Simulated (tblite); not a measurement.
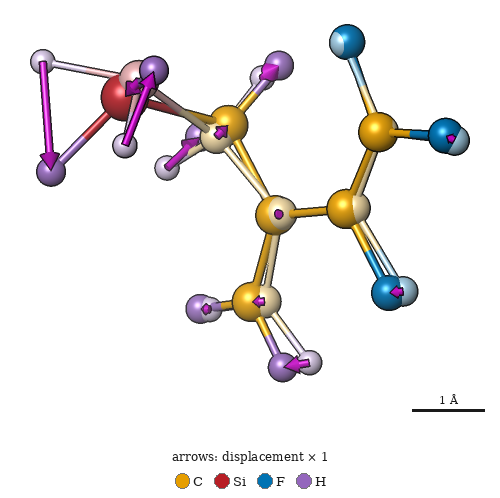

A relaxation of C$_{5}$H$_{6}$F$_{3}$Si (multiplicity 2). The starting structure is drawn faded, the final one solid; purple arrows show the displacements, at their true length. The two geometries are superimposed by the best rigid fit.

A ball-and-stick model, seen at a tilt.

Level of theory: tblite 0.8.0, GFN2-xTB geometry optimisation, gas phase. 

### Describe the change and its energy.

The largest move after the best rigid fit is that of an H atom, 1.59 Å. By element the largest moves are H 1.59 Å, Si 0.34 Å, C 0.24 Å, F 0.20 Å. Near-neighbour distances that change, for instance: C–Si 1.846 → 1.911 Å, C–H 1.135 → 1.087 Å, C–F 1.375 → 1.329 Å, H–Si 1.495 → 1.453 Å. Bond angles that change, for instance: C–C–C 128.2° → 118.6°, C–C–Si 115.6° → 107.5°, C–C–C 115.1° → 122.2°. Among other motions, groups turn about C–Si by about 85°, C–C by about 25°. The energy falls by 0.572 eV in 133 geometry steps. The run took 0.86 s on 1 thread of Arm Neoverse V2 (shared host).
